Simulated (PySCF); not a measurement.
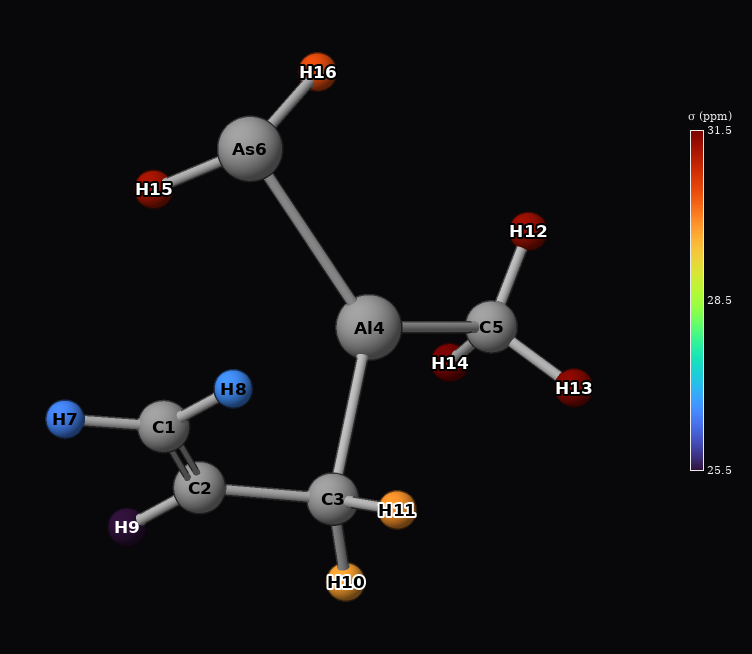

Atoms are coloured by their isotropic NMR shieldings (H only, the others grey). The geometry was computed by an optimisation with GFN2-xTB. No frequency run is at hand to confirm it as a minimum. Properties computed with GIAO PBE0/pcSseg-1 NMR shielding, non-relativistic, gas phase (PySCF 2.14.0).

Give the isotropic NMR shieldings of the H atoms atom by atom.

```json
{"atom": "H7", "σ (ppm)": "26.52"}
{"atom": "H8", "σ (ppm)": "26.62"}
{"atom": "H9", "σ (ppm)": "25.51"}
{"atom": "H10", "σ (ppm)": "29.70"}
{"atom": "H11", "σ (ppm)": "29.82"}
{"atom": "H12", "σ (ppm)": "31.22"}
{"atom": "H13", "σ (ppm)": "31.36"}
{"atom": "H14", "σ (ppm)": "31.49"}
{"atom": "H15", "σ (ppm)": "31.14"}
{"atom": "H16", "σ (ppm)": "30.42"}
```

The geometry is semi-empirical. Around Al, As such bond lengths and angles can be off by a tenth of an ångström or more and by several degrees, and values that hang on the shape move with them.

Timing: the PBE0/pcSseg-1 NMR shielding run behind this (16 atoms in its input) took 65 s (wall time) on one thread of Arm Neoverse N1, with a peak memory of 0.76 GiB. The host was shared, so the time is rough.
